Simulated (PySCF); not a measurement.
## Electronic structure of C4H7NS2Si in real space

```xyz
15

C     2.2699    0.6255   -0.7402
Si    1.1887   -0.7751   -0.0803
S    -0.5227   -1.0823   -1.3550
C    -1.7884   -0.9204   -0.0488
C    -1.4232    0.1522    0.9645
C    -1.3052    1.4543    0.3635
N    -1.1529    2.4782   -0.1215
S     0.1903   -0.2395    1.7662
H     1.6993    1.5477   -0.8457
H     2.6758    0.3700   -1.7141
H     3.1016    0.8190   -0.0694
H     1.8353   -2.0492    0.1916
H    -2.7207   -0.6692   -0.5555
H    -1.8929   -1.8847    0.4488
H    -2.1592    0.1814    1.7740
```

Geometry: GFN2-xTB.

All numbers below come from PySCF, PBE0/pcSseg-1, SCF density, gas phase, non-relativistic.

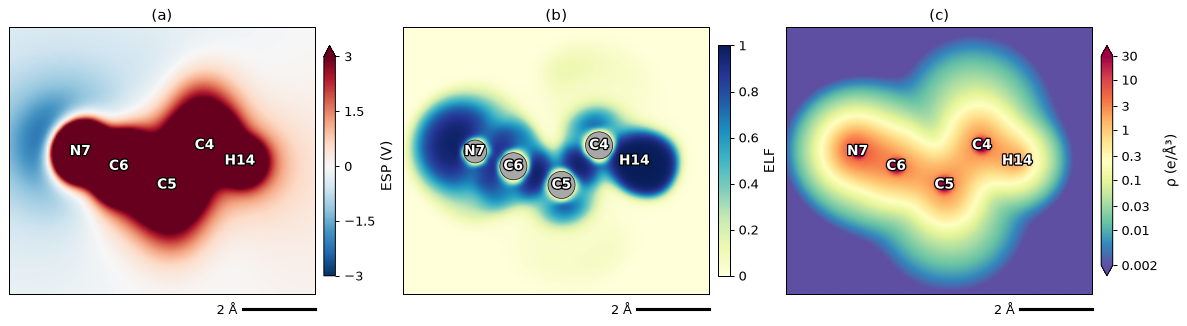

Figure 1. (a) molecular electrostatic potential; (b) electron localisation function; (c) electron density on the plane of atoms C5, C4 and H14. Grey discs cover the atomic cores in the ELF map.

Q: What do the fields say about this system?

A: Atoms in the plane: C, N and H. C–N (1.14 Å): the density is about 3.6 e/Å³ at the midpoint; the ELF peaks at about 0.85 between the atoms (a short, multiple covalent bond). C–C (1.44 Å): ρ at the midpoint is about 1.9 e/Å³; the ELF peaks at about 0.95 between the atoms; localised, covalent bonding. C–H (1.09 Å): the density is about 2 e/Å³ at the midpoint; the ELF climbs to about 1 towards the hydrogen, as it does in any bond to H: a covalent bond by its length. C–C (1.52 Å): ρ at the midpoint is about 1.7 e/Å³; the ELF peaks at about 0.95 between the atoms; a covalent bond. The ELF also peaks beside N7, away from the bonds: lone-pair regions. In this plane, outside the dense part of the molecule, the potential is most negative (−2.1 V) near N7.

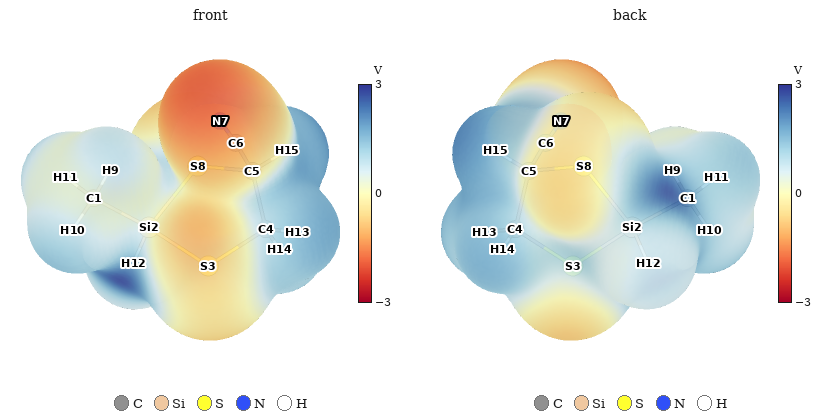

Figure 2. The electrostatic potential painted on the density surface at 0.004 e/bohr³, seen from the front and from behind; the colour scale runs from red (negative) to blue (positive).

Q: Which sites attract a positive test charge, and which a negative one?

A: A positive charge is drawn to the negative regions and a negative charge to the positive ones. The most negative region (about −1.9 V) lies over N7, the most positive (about +2.6 V) over Si2. N7 is a likely acceptor of a hydrogen bond.

The PBE0/pcSseg-1 NMR shielding run behind this (15 atoms in its input) needed 1.9 min of wall time on one thread of Intel Xeon at 2.5 GHz, with a peak memory of 0.85 GiB. The host was shared with other jobs.
